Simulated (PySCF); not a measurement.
**Run report: C5H2F4O, NMR shielding calculation**

The run: NMR shielding calculation of C5H2F4O, SMILES Fc1coc(C(F)(F)F)c1. Method and program: GIAO B97-2/pcSseg-1 NMR shielding, non-relativistic, gas phase (PySCF 2.14.0).

The geometry comes from this level: GFN2-xTB. Figures and captions count atoms from 1; the log counts them from 0 in places.

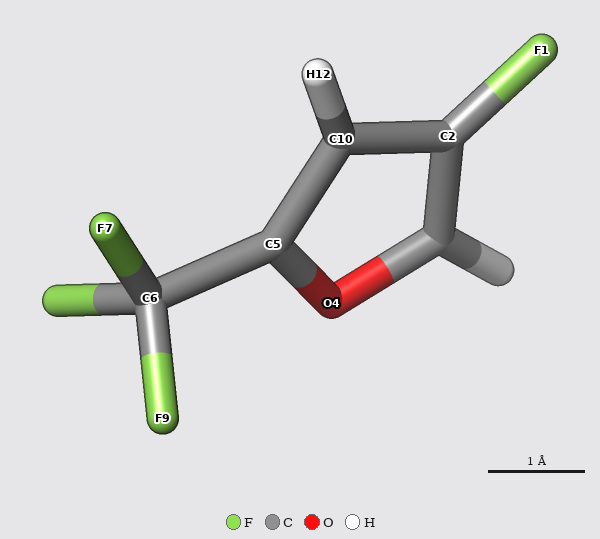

**Figure 1.** The structure (stick view, seen at a tilt; atoms are numbered from 1 in the order of the input). Bond lengths as drawn: C–C 1.37 to 1.49 Å, C–F 1.33 to 1.34 Å, C–H 1.07 Å and C–O 1.34 Å.

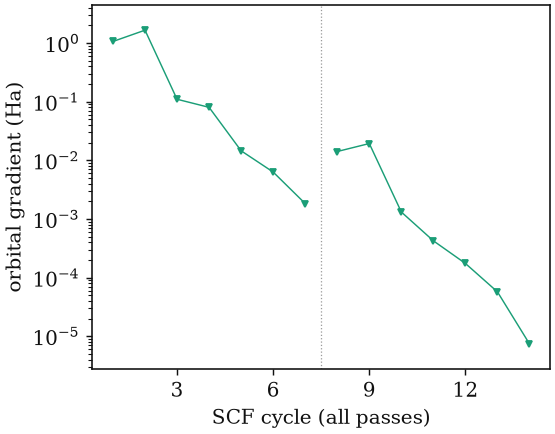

**Figure 2.** Convergence of the self-consistent field: orbital gradient against the SCF cycle. The dotted line marks the change from a coarse to the final integration grid. The first 7 cycles use a coarse grid, the final grid takes over at cycle 8, and the field converges after 14 cycles in all.

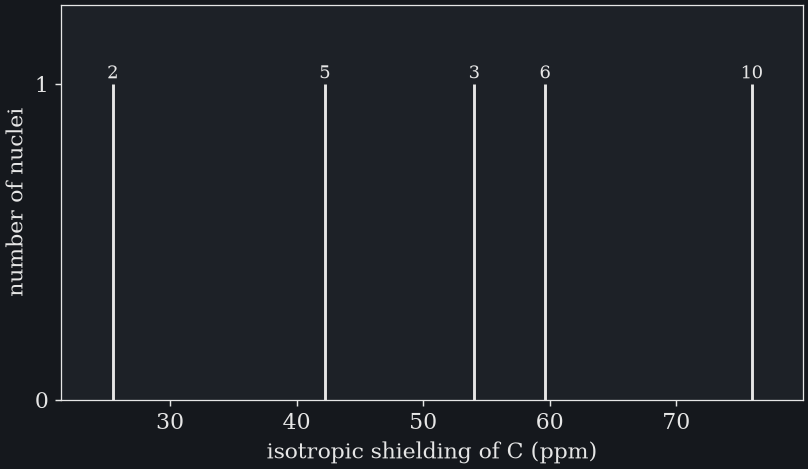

**Figure 3.** Isotropic shieldings of the carbon nuclei in this fixed geometry, labelled by atom number; shielding grows to the right, so chemical shift grows to the left. The least shielded is C2 (25.5 ppm), the most shielded C10 (76.0 ppm).

The input that produced these results follows, with the program's output.

## The input
```
{"job": {"kind": "nmr", "xc": "B97-2", "basis": "pcSseg-1", "pop": false}, "charge": 0, "multiplicity": 1}
F      2.978529     0.774341    -0.261424
C      1.773630     0.239244    -0.102016
C      1.496915    -1.057845     0.222520
O      0.171312    -1.223580     0.293927
C     -0.400068    -0.038413     0.016795
C     -1.891561     0.057388     0.027635
F     -2.290874     1.299245    -0.268059
F     -2.466635    -0.762305    -0.863694
F     -2.418715    -0.249774     1.221337
C      0.541218     0.918128    -0.239615
H      2.125770    -1.903345     0.414487
H      0.381677     1.946229    -0.487921
```

The first line tells a small driver script what to run in PySCF; the rest is the geometry in Å.

Command:
```bash
OMP_NUM_THREADS=1 python <driver script> task.json out
```

## Output
```
coarse grid: 12104 points
cycle   1  E = -665.7602763721  dE =  2.109e+00  |g| = 1.063e+00  |ddm| = 3.449e+00
cycle   2  E = -665.5192809341  dE =  2.410e-01  |g| = 1.656e+00  |ddm| = 1.479e+00
cycle   3  E = -665.9431644721  dE = -4.239e-01  |g| = 1.099e-01  |ddm| = 9.544e-01
cycle   4  E = -665.9444636918  dE = -1.299e-03  |g| = 8.003e-02  |ddm| = 1.469e-01
cycle   5  E = -665.9459316782  dE = -1.468e-03  |g| = 1.453e-02  |ddm| = 7.089e-02
cycle   6  E = -665.9459690426  dE = -3.736e-05  |g| = 6.305e-03  |ddm| = 1.601e-02
cycle   7  E = -665.9459774057  dE = -8.363e-06  |g| = 1.829e-03  |ddm| = 6.121e-03
final grid: 124408 points
cycle   8  E = -666.0251316982  dE = -7.371e-05  |g| = 1.412e-02  |ddm| = 4.249e-02
cycle   9  E = -666.0251048275  dE =  2.687e-05  |g| = 1.932e-02  |ddm| = 1.981e-02
cycle  10  E = -666.0251580457  dE = -5.322e-05  |g| = 1.313e-03  |ddm| = 1.275e-02
cycle  11  E = -666.0251583382  dE = -2.924e-07  |g| = 4.238e-04  |ddm| = 1.314e-03
cycle  12  E = -666.0251583675  dE = -2.930e-08  |g| = 1.742e-04  |ddm| = 4.126e-04
cycle  13  E = -666.0251583735  dE = -5.998e-09  |g| = 5.709e-05  |ddm| = 1.567e-04
cycle  14  E = -666.0251583741  dE = -5.559e-10  |g| = 7.398e-06  |ddm| = 3.912e-05
converged SCF energy = -666.0251583741

GIAO shielding tensors (ppm)
atom      isotropic    diamagn.    paramagn.     s11        s22        s33       span
  0 F      348.341     470.065    -121.723    286.969    313.898    444.157    157.188
  1 C       25.459     255.579    -230.119    -27.751     29.738     74.391    102.142
  2 C       54.024     253.179    -199.156     -5.441     51.270    116.241    121.682
  3 O       68.225     396.824    -328.599    -79.166      7.129    276.713    355.879
  4 C       42.217     259.630    -217.413    -19.071     42.297    103.425    122.495
  5 C       59.624     237.541    -177.918     49.377     62.250     67.245     17.868
  6 F      263.544     472.542    -208.998    190.096    242.399    358.138    168.042
  7 F      246.656     471.121    -224.465    165.452    239.895    334.621    169.169
  8 F      246.624     471.132    -224.508    165.390    239.843    334.640    169.250
  9 C       75.958     254.696    -178.738      6.704     59.628    161.541    154.836
 10 H       24.220      29.428      -5.208     21.390     25.500     25.769      4.379
 11 H       24.824      32.177      -7.353     22.148     24.741     27.583      5.435
```

## Key numbers

```tsv
quantity	value
outcome	converged
total energy	−666.025158 hartree
HOMO	−7.30 eV
LUMO	−1.00 eV
dipole moment	1.61 D
isotropic shielding, F	246.6 to 348.3 ppm
isotropic shielding, C	25.5 to 76.0 ppm
isotropic shielding, O	68.2 ppm
isotropic shielding, H	24.2 to 24.8 ppm
hardware	1 CPU thread, shared host
wall time	20 s
peak memory	0.83 GiB
```

## Notes

Settings chosen away from the usual ones: B97-2/pcSseg-1.

Hardware used: one thread of Arm Neoverse V1. The machine was shared with other jobs.
